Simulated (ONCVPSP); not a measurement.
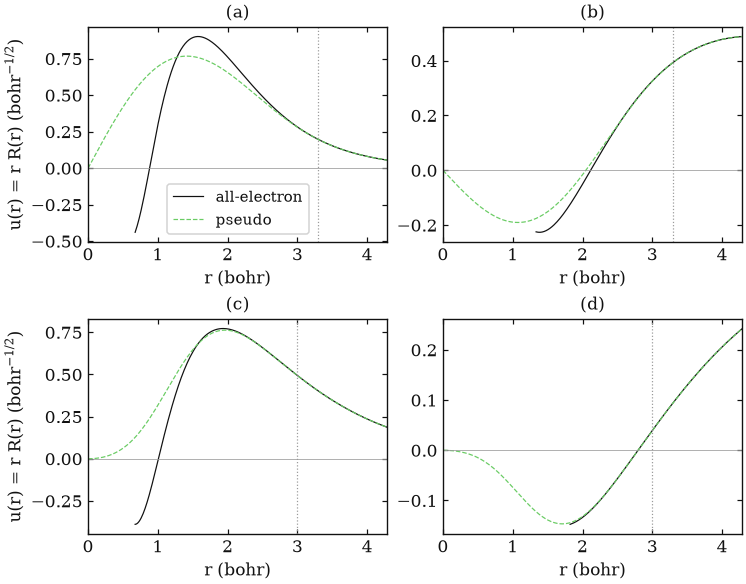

Partial waves u(r) = r R(r), all-electron (solid) and pseudo (dashed). Dotted lines mark the matching radii. The all-electron curves start outside the innermost oscillations, which aren't drawn.

ONCVPSP 4.0.1, BLYP, scalar-relativistic. The levels are (a) -29.03 eV, (b) -2.56 eV, (c) -12.72 eV, (d) -0.85 eV.

> Identify the atom and the shell in each panel.

Francium (Fr), core [Xe] 4f14 5d10, valence 6s2 6p6 7s0.5 7p0.5 (neutral): (a) 6s, (b) 7s, (c) 6p, (d) 7p.

> Are the pseudo-waves norm-conserving?

Yes. The ONCV scheme keeps the all-electron norm inside the radius.

Timing: the ONCVPSP run behind this took 11 s on one thread (processor not recorded).
